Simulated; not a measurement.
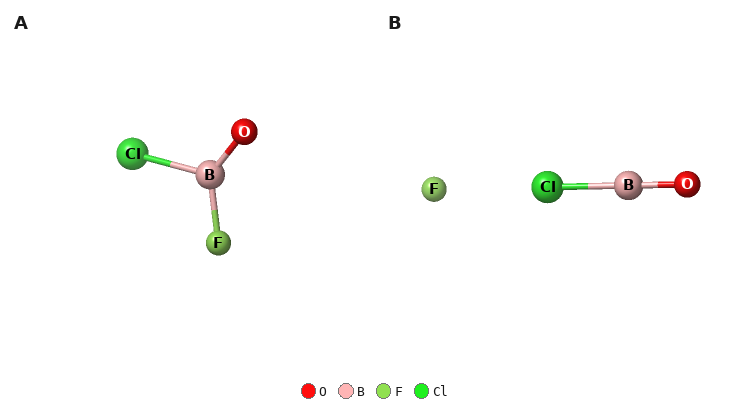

2 stationary structures of one formula. State: charge −1, singlet. Geometries: PBE0-D4/def2-TZVPD. Electronic energies: RHF-CCSD(T) (frozen core)/def2-TZVPPD, without zero-point energy. No frequency run is at hand to confirm each as a minimum.

**Which is lowest in energy, and by how much?**

A is lowest (Cs); B lies 64.3 kcal/mol above it (C∞v).

Two timed runs behind this (CCSD(T)/def2-TZVPPD; inputs of 4 atoms) took 11 s of wall time each, on 2 threads of AMD EPYC 9R45. The hosts were shared, so the times are rough. The program was a development build.
